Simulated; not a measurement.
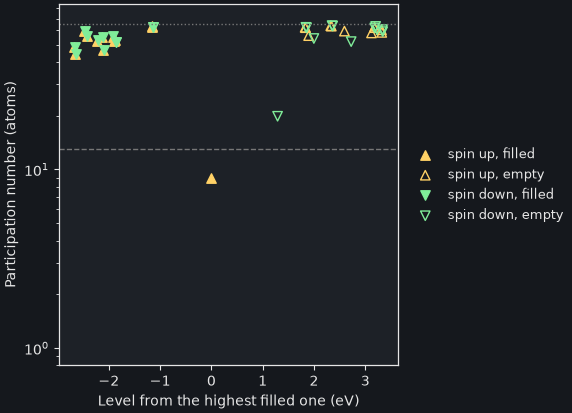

Levels near the gap of a 65-atom cell against the number of atoms over which each spreads (dotted: all atoms; dashed: a fifth of them). Host BP with interstitial F.

System: B₃₂P₃₂F (defect cell), 65 atoms in the cell.

Computed with an electronic-structure code: DFT, HSE06, PAW, plane waves, one k point, (0.25, 0.25, 0.25), Fermi-Dirac smearing of 0.01 eV.

Question: Which of these levels are localised (under the dashed line)?

Answer: 1 of the 48 levels shown spreads over less than a fifth of the cell: 0.00 eV (spin up, filled, over about 9 atoms, mostly P).

Question: What is the spin state?

Answer: The cell's moment is 1.0 μB.

Question: How far apart are the highest filled and the lowest empty level?

Answer: The lowest empty level lies 1.29 eV above the highest filled one.

One k point in a finite cell, so levels carry errors of tenths of an eV.

Run time: the HSE06 single point behind this (65 atoms in its input) took 9 min of wall time on 8 threads of Arm Neoverse N1. The host was shared, so the time is rough. The program was a development build.
